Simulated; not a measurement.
# RuAl/GaN/RuAl: point defects in the barrier, part 2 of 7

Wanted: T(E) and conductance of RuAl/GaN/RuAl with and without defects. Both electrodes are RuAl B2(001) sqrt2 x sqrt2; the barrier is GaN rock salt(001) sqrt2 x sqrt2 (non-polar). In the first transport cell, after relaxation, the nearest pair of electrode and barrier is Ru–N at 2.16 Å, along the normal, at the lower face and Ru–N at 2.16 Å, along the normal, at the upper one. The defect repeats every 4.2 Å in its plane, so the defects form a dense ordered sheet. All share a net of side 4.243 Å, which strains the lower electrode by +0.0 % and the barrier by -0.6 %, against typed lattice constants near PBE's. The first steps treat the bulk electrodes alone.

PBE DFT, plane waves, PAW files (the session's first sound run).

So far: Starting point; The strained electrode.

The structure was built from a prototype and need not be the compound's stable phase.

## (3) Relaxation, 32 atoms, spin none, start network

System of this step: RuAl/GaN/RuAl. The cell holds 32 atoms: 8 Al, 8 Ru, 8 N and 8 Ga. Its edges and angles: a = 4.243 Å, b = 4.243 Å, c = 35.873 Å, α = 90.0°, β = 90.0°, γ = 90.0°. Vacuum lies along c.

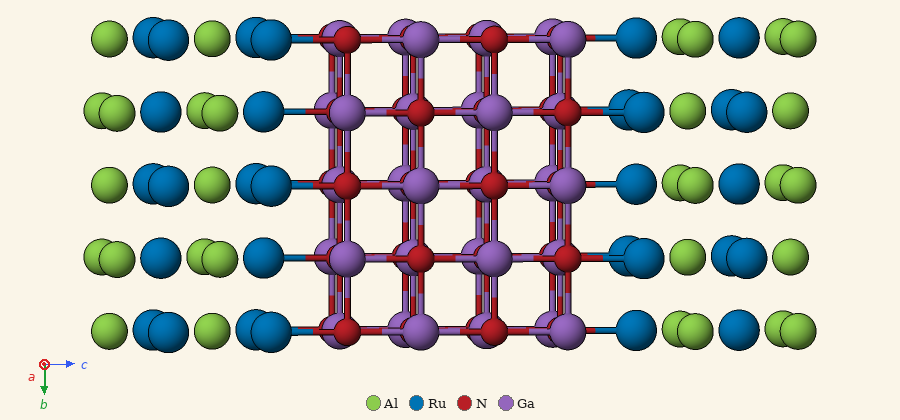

The cell of this step (aluminium green, ruthenium blue, nitrogen red, gallium purple). 1×2×1 cells are drawn. Some periodic images of atoms are drawn too.

Tunnelling depends exponentially on distance, so the interfaces are relaxed first. A short slab in vacuum serves: only the barrier and the layers next to it are taken over, and later cells can add or drop layers in the barrier's middle. The dipole correction removes the field that unlike faces would set up across the vacuum.

input.yaml reads:

```yaml
crystal:
  lattice:
    - [4.243, 0.0, 0.0]
    - [0.0, 4.243, 0.0]
    - [0.0, 0.0, 35.8728164476]
  atoms:
    - { symbol: Al, position: [0.5, 0.0, 0.2230100893] }
    - { symbol: Al, position: [0.0, 0.5, 0.2230100893] }
    - { symbol: Ru, position: [0.0, 0.0, 0.2648220022] }
    - { symbol: Ru, position: [0.5, 0.5, 0.2648220022] }
    - { symbol: Al, position: [0.5, 0.0, 0.306633915] }
    - { symbol: Al, position: [0.0, 0.5, 0.306633915] }
    - { symbol: Ru, position: [0.0, 0.0, 0.3484458278] }
    - { symbol: Ru, position: [0.5, 0.5, 0.3484458278] }
    - { symbol: "N", position: [0.0, 0.0, 0.4103311276] }
    - { symbol: "N", position: [0.5, 0.5, 0.4103311276] }
    - { symbol: Ga, position: [0.5, 0.0, 0.4103311276] }
    - { symbol: Ga, position: [0.0, 0.5, 0.4103311276] }
    - { symbol: "N", position: [0.5, 0.0, 0.4701103759] }
    - { symbol: "N", position: [0.0, 0.5, 0.4701103759] }
    - { symbol: Ga, position: [0.0, 0.0, 0.4701103759] }
    - { symbol: Ga, position: [0.5, 0.5, 0.4701103759] }
    - { symbol: "N", position: [0.0, 0.0, 0.5298896241] }
    - { symbol: "N", position: [0.5, 0.5, 0.5298896241] }
    - { symbol: Ga, position: [0.5, 0.0, 0.5298896241] }
    - { symbol: Ga, position: [0.0, 0.5, 0.5298896241] }
    - { symbol: "N", position: [0.5, 0.0, 0.5896688724] }
    - { symbol: "N", position: [0.0, 0.5, 0.5896688724] }
    - { symbol: Ga, position: [0.0, 0.0, 0.5896688724] }
    - { symbol: Ga, position: [0.5, 0.5, 0.5896688724] }
    - { symbol: Ru, position: [0.5, 0.0, 0.6515541722] }
    - { symbol: Ru, position: [0.0, 0.5, 0.6515541722] }
    - { symbol: Al, position: [0.0, 0.0, 0.693366085] }
    - { symbol: Al, position: [0.5, 0.5, 0.693366085] }
    - { symbol: Ru, position: [0.5, 0.0, 0.7351779978] }
    - { symbol: Ru, position: [0.0, 0.5, 0.7351779978] }
    - { symbol: Al, position: [0.0, 0.0, 0.7769899107] }
    - { symbol: Al, position: [0.5, 0.5, 0.7769899107] }
kpoints:
  mp_grid: { grid: [6, 6, 1] }
scf:
  occupations: { method: fermi_dirac, width: 0.1 }
  max_iter: 150
hamiltonian:
  xc: pbe
efield:
  axis: 3
  dipole_correction: true
relax:
  f_tol: 0.04
  max_steps: 60
output:
  forces: true
```

Command:

```
$ dft run input.yaml --threads 8 --pin off --max-ram 40960MiB --backend cuda --events-out ev --progress --plain --runs-dir out
```

Numbers of over 12 decimals in the logs are rounded to 6 here.

Log:

```text
[...]
concurrent solve slots: 5 of 8 are kept, ahead of what memory takes: no pass of the eigensolver takes more rounds on 5
[...]
Crystal: 32 atoms, lattice volume = 645.820 Å³
Basis set: ecut = 420 eV, 12511 PW (Γ), exchange–correlation on 60×60×480 points (8 copies of the dense FFT grid, shifted against one another)
Bands: 180, of which v1, the nominal top of the filled ones, is band 148 counted from 1 (147 counted from 0)
Symmetry: 16 space group operations
k-points: 10 of 36
[...]
SCF iter   1: F=—  HF=-84666.002431 eV  |F-HF|=—  |Δ(HF+E_count)|=         —  Δρ=1.15e-2  dr2=1.04e1  ethr=1.77e-3  p=0.000 e·Å  D=9.18e-14 V/Å  ΔV_dip=-0.00 eV  dr2_dipole=2.34e-7  V_vac-E_F(+/−)=3.57/3.57 eV  ⟨swp⟩=7.6  Hψ=7350  notcnv=0  defer=74
efield: sawtooth ramp at fractional position 0.9500 (placed from the atoms, in the widest stretch of the axis that holds none; the zero of the levels goes with the place), width 0.1000; the density the first Hamiltonian is built on has a dipole p = 0.000 e·Å; the dipole correction subtracts the counter field D = 9.18e-14 V/Å, which shifts the + side's vacuum level by -0.00 eV against the − side's; the planar-averaged density in the ramp window peaks in size at 9.8e-5 e/Å³
[...]
SCF iter   2: F=—  HF=-84665.817199 eV  |F-HF|=—  |Δ(HF+E_count)|=   1.85e-1  Δρ=3.71e-3  dr2=1.15e-1  ethr=1.77e-3  p=-0.000 e·Å  D=-1.01e-5 V/Å  ΔV_dip=0.00 eV  dr2_dipole=3.77e-5  V_vac-E_F(+/−)=3.48/3.48 eV  ⟨swp⟩=1.9  Hψ=2118  notcnv=0  defer=103
[...]
SCF iter   6: F=-84665.814540 eV  HF=-84665.814549 eV  |F-HF|=8.68e-6  |Δ(HF+E_count)|=   1.81e-5  Δρ=3.33e-5  dr2=2.23e-5  ethr=1.35e-8  p=0.000 e·Å  D=7.41e-8 V/Å  ΔV_dip=-0.00 eV  dr2_dipole=1.12e-8  V_vac-E_F(+/−)=3.37/3.37 eV  ⟨swp⟩=3.9  Hψ=7511  notcnv=0
SCF 1 converged in 6 iterations: F = -84665.814540 eV  dr2 = 2.23e-5
[...]
relax step   1: F+E_penalty+E_count = -84665.81454012 eV  Δ(F+E_penalty+E_count) = +0.000e0 eV  max|allowed force component| = 1.265e0 eV/Å  Δτ_max = 0.0000 Å  (6 SCF iters, dr2 threshold 4.00e-5 eV, accepted)
[...]
SCF 2 converged in 6 iterations: F = -84666.626836 eV  dr2 = 2.06e-5
[...]
relax step   2: F+E_penalty+E_count = -84666.62683557 eV  Δ(F+E_penalty+E_count) = -8.123e-1 eV  max|allowed force component| = 5.185e-1 eV/Å  Δτ_max = 0.1908 Å  (6 SCF iters, dr2 threshold 1.00e-4 eV, accepted)
[...]
SCF 3 converged in 7 iterations: F = -84666.798421 eV  dr2 = 4.52e-6
relax step   3: F+E_penalty+E_count = -84666.79842052 eV  Δ(F+E_penalty+E_count) = -1.716e-1 eV  max|allowed force component| = 2.634e-1 eV/Å  Δτ_max = 0.1169 Å  (7 SCF iters, dr2 threshold 1.68e-5 eV, accepted)
[...]
relax step   4: F+E_penalty+E_count = -84666.81413036 eV  Δ(F+E_penalty+E_count) = -1.571e-2 eV  max|allowed force component| = 7.537e-2 eV/Å  Δτ_max = 0.0411 Å  (6 SCF iters, dr2 threshold 1.17e-5 eV, accepted)
[...]
SCF 5 converged in 7 iterations: F = -84666.817714 eV  dr2 = 7.16e-8
relax step   5: F+E_penalty+E_count = -84666.81771389 eV  Δ(F+E_penalty+E_count) = -3.584e-3 eV  max|allowed force component| = 1.257e-2 eV/Å  Δτ_max = 0.0142 Å  (7 SCF iters, accepted)
SCF converged after 7 iterations
[...]
E_nonlocal   = 6655.247397
  E_hartree    = 303010.777367
  E_xc         = -2871.471741
  E_vxc        = -3218.184824  (∫ρ·V_xc dr)
  E_paw        = -48421.113573  (= ΣΔE_a)
  E_vpaw       = -5358.810760  (= ΣTr[D̂ρ^β])
  E_aug_tail   = -0.001728  (compensation charges beyond the density's cutoff)
  E_efield     = 0.000000  (sawtooth field / dipole correction)
  E_vefield    = -0.000000  (∫n·V_field dr)
  E_ewald      = 263929.949668
  E_smearing   = -0.547712  (= −TS)
  E_closure    = -0.000000  (closes the sum)
  Σ components = -84666.817714   (vs F -84666.817714, Δ=0.00e0)
--- Forces (eV/Å), atoms counted from 1 ---
  atom   1  Al    -0.00000000    -0.00000000     0.00060062
  atom   2  Al    -0.00000000    -0.00000000     0.00060062
  atom   3  Ru     0.00000000     0.00000000    -0.00775638
  atom   4  Ru    -0.00000000     0.00000000    -0.00775638
  atom   5  Al     0.00000000     0.00000000    -0.00248796
  atom   6  Al     0.00000000     0.00000000    -0.00248796
  atom   7  Ru     0.00000000     0.00000000     0.01256196
  atom   8  Ru     0.00000000     0.00000000     0.01256196
  atom   9  N     -0.00000000    -0.00000000    -0.00127218
  atom  10  N     -0.00000000     0.00000000    -0.00127218
  atom  11  Ga    -0.00000000     0.00000000    -0.00691774
  atom  12  Ga    -0.00000000     0.00000000    -0.00691774
  atom  13  N     -0.00000000     0.00000000     0.00307289
  atom  14  N     -0.00000000     0.00000000     0.00307289
  atom  15  Ga    -0.00000000    -0.00000000    -0.00353614
  atom  16  Ga    -0.00000000    -0.00000000    -0.00353614
  atom  17  N     -0.00000000     0.00000000    -0.00306492
  atom  18  N     -0.00000000     0.00000000    -0.00306492
  atom  19  Ga     0.00000000     0.00000000     0.00354498
  atom  20  Ga     0.00000000     0.00000000     0.00354498
  atom  21  N     -0.00000000    -0.00000000     0.00128604
  atom  22  N     -0.00000000     0.00000000     0.00128604
  atom  23  Ga     0.00000000     0.00000000     0.00691721
  atom  24  Ga     0.00000000     0.00000000     0.00691721
  atom  25  Ru     0.00000000     0.00000000    -0.01257336
  atom  26  Ru     0.00000000    -0.00000000    -0.01257336
  atom  27  Al    -0.00000000     0.00000000     0.00244737
  atom  28  Al    -0.00000000     0.00000000     0.00244737
  atom  29  Ru     0.00000000    -0.00000000     0.00779457
  atom  30  Ru     0.00000000     0.00000000     0.00779457
  atom  31  Al     0.00000000    -0.00000000    -0.00061170
  atom  32  Al     0.00000000    -0.00000000    -0.00061170
  max |Σ_I F_I| component: 1.05e-5 eV/Å
--- Relaxed structure (5 steps of the walk, 5 accepted, 0 SCFs on fresh bases) ---
  F+E_penalty+E_count = -84666.81771389 eV   max|allowed force component| = 1.257e-2 eV/Å
  atoms:
    - { symbol: Al, position: [0.5, 0, 0.231683] }
    - { symbol: Al, position: [0, 0.5, 0.231683] }
    - { symbol: Ru, position: [0, 0, 0.266542] }
    - { symbol: Ru, position: [0.5, 0.5, 0.266542] }
    - { symbol: Al, position: [0.5, 0, 0.309885] }
    - { symbol: Al, position: [0, 0.5, 0.309885] }
    - { symbol: Ru, position: [0, 0, 0.350991] }
    - { symbol: Ru, position: [0.5, 0.5, 0.350991] }
    - { symbol: N, position: [0, 0, 0.411102] }
    - { symbol: N, position: [0.5, 0.5, 0.411102] }
    - { symbol: Ga, position: [0.5, 0, 0.407036] }
    - { symbol: Ga, position: [0, 0.5, 0.407036] }
    - { symbol: N, position: [0.5, 0, 0.469700] }
    - { symbol: N, position: [0, 0.5, 0.469700] }
    - { symbol: Ga, position: [0, 0, 0.470303] }
    - { symbol: Ga, position: [0.5, 0.5, 0.470303] }
    - { symbol: N, position: [0, 0, 0.530300] }
    - { symbol: N, position: [0.5, 0.5, 0.530300] }
    - { symbol: Ga, position: [0.5, 0, 0.529697] }
    - { symbol: Ga, position: [0, 0.5, 0.529697] }
    - { symbol: N, position: [0.5, 0, 0.588898] }
    - { symbol: N, position: [0, 0.5, 0.588898] }
    - { symbol: Ga, position: [0, 0, 0.592964] }
    - { symbol: Ga, position: [0.5, 0.5, 0.592964] }
    - { symbol: Ru, position: [0.5, 0, 0.649009] }
    - { symbol: Ru, position: [0, 0.5, 0.649009] }
    - { symbol: Al, position: [0, 0, 0.690115] }
    - { symbol: Al, position: [0.5, 0.5, 0.690115] }
    - { symbol: Ru, position: [0.5, 0, 0.733458] }
    - { symbol: Ru, position: [0, 0.5, 0.733458] }
    - { symbol: Al, position: [0, 0, 0.768318] }
    - { symbol: Al, position: [0.5, 0.5, 0.768318] }
```

Run time: 4 s. Hardware: 1 × NVIDIA GB200 with 8 threads of Arm Neoverse V2, shared host; peak memory 1.3 GiB; 11 s of CPU time.

Step by step:

```csv
step,energy less that of the first step (eV),largest force component (eV/Å)
1,0.0000,1.2648
2,-0.8123,0.5185
3,-0.9839,0.2634
4,-0.9996,0.0754
5,-1.0032,0.0126
```

Forces are held to the 16 operations that the run works with; a distortion that breaks them can't arise in this run.

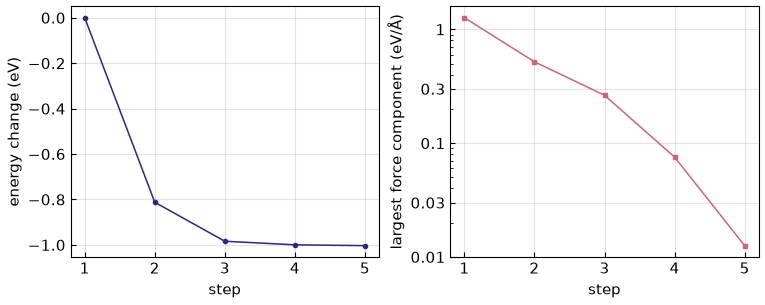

Energy and largest force along the relaxation.

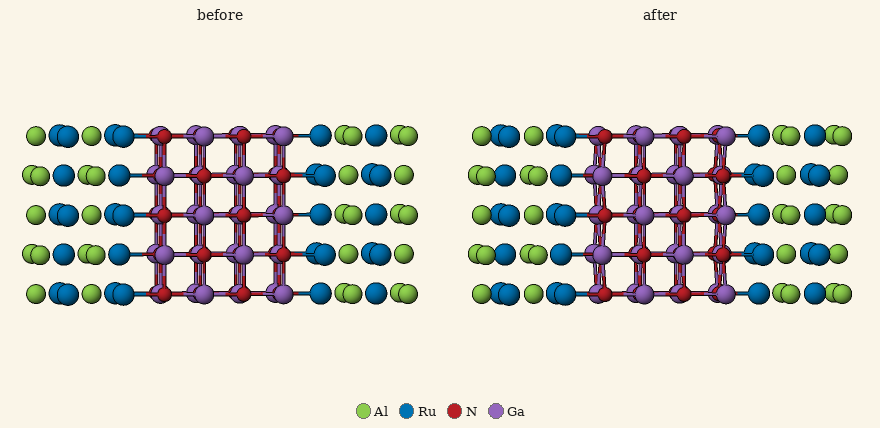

The structure before and after the relaxation, drawn at the same scale.

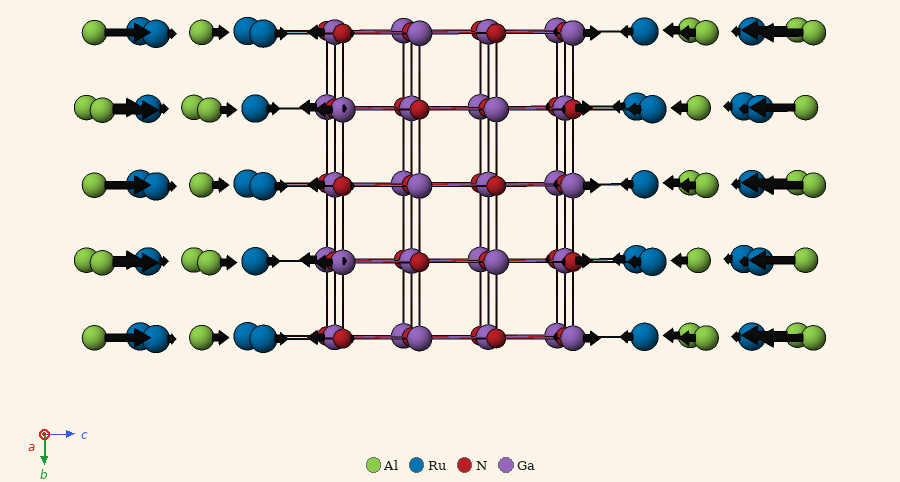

Displacements in the relaxation, exaggerated; the longest in the cell stands for 0.31 Å. 1×2×1 cells are drawn. Some periodic images of atoms are drawn too.

The atoms that moved most (Å):

```csv
atom,dx,dy,dz,length
Al1,0.000,0.000,0.311,0.311
Al2,0.000,0.000,0.311,0.311
Al31,0.000,0.000,-0.311,0.311
Al32,0.000,0.000,-0.311,0.311
Ga11,0.000,0.000,-0.118,0.118
Ga12,0.000,0.000,-0.118,0.118
Ga24,0.000,0.000,0.118,0.118
Ga23,0.000,0.000,0.118,0.118
```

Final coordinates:

```cif
data_structure
_symmetry_space_group_name_H-M 'P 1'
_symmetry_Int_Tables_number 1
_cell_length_a 4.2430
_cell_length_b 4.2430
_cell_length_c 35.8728
_cell_angle_alpha 90.000
_cell_angle_beta 90.000
_cell_angle_gamma 90.000
_cell_volume 645.82
loop_
_atom_site_label
_atom_site_type_symbol
_atom_site_fract_x
_atom_site_fract_y
_atom_site_fract_z
_atom_site_occupancy
Al1 Al 0.50000 0.00000 0.23168 1
Al2 Al 0.00000 0.50000 0.23168 1
Ru3 Ru 0.00000 0.00000 0.26654 1
Ru4 Ru 0.50000 0.50000 0.26654 1
Al5 Al 0.50000 0.00000 0.30988 1
Al6 Al 0.00000 0.50000 0.30988 1
Ru7 Ru 0.00000 0.00000 0.35099 1
Ru8 Ru 0.50000 0.50000 0.35099 1
N9 N 0.00000 0.00000 0.41110 1
N10 N 0.50000 0.50000 0.41110 1
Ga11 Ga 0.50000 0.00000 0.40704 1
Ga12 Ga 0.00000 0.50000 0.40704 1
N13 N 0.50000 0.00000 0.46970 1
N14 N 0.00000 0.50000 0.46970 1
Ga15 Ga 0.00000 0.00000 0.47030 1
Ga16 Ga 0.50000 0.50000 0.47030 1
N17 N 0.00000 0.00000 0.53030 1
N18 N 0.50000 0.50000 0.53030 1
Ga19 Ga 0.50000 0.00000 0.52970 1
Ga20 Ga 0.00000 0.50000 0.52970 1
N21 N 0.50000 0.00000 0.58890 1
N22 N 0.00000 0.50000 0.58890 1
Ga23 Ga 0.00000 0.00000 0.59296 1
Ga24 Ga 0.50000 0.50000 0.59296 1
Ru25 Ru 0.50000 0.00000 0.64901 1
Ru26 Ru 0.00000 0.50000 0.64901 1
Al27 Al 0.00000 0.00000 0.69012 1
Al28 Al 0.50000 0.50000 0.69012 1
Ru29 Ru 0.50000 0.00000 0.73346 1
Ru30 Ru 0.00000 0.50000 0.73346 1
Al31 Al 0.00000 0.00000 0.76832 1
Al32 Al 0.50000 0.50000 0.76832 1
```

Numbers from this step:

```
free energy               : -84666.8177 eV
Fermi energy              : 7.383 eV
work function, upper face : 3.162 eV
work function, lower face : 3.162 eV
dipole along the normal   : -1.47e-5 e·Å
dipole field              : -4.13e-6 V/Å
```

The largest force component on a free atom ends at 0.013 eV/Å. The work functions of the outer faces are 3.16 and 3.16 eV.

(Continued in part 3 of 7.)

[Logs are printed without paths, hosts, clocks, repeated set-up lines and the standing remarks that a program may print on its own settings, such as how far it seeks lower states.]

[Hosts, paths, dates, database ids (printed as entryN), source tags and the programs' standing remarks are cut or masked in the printed files.]
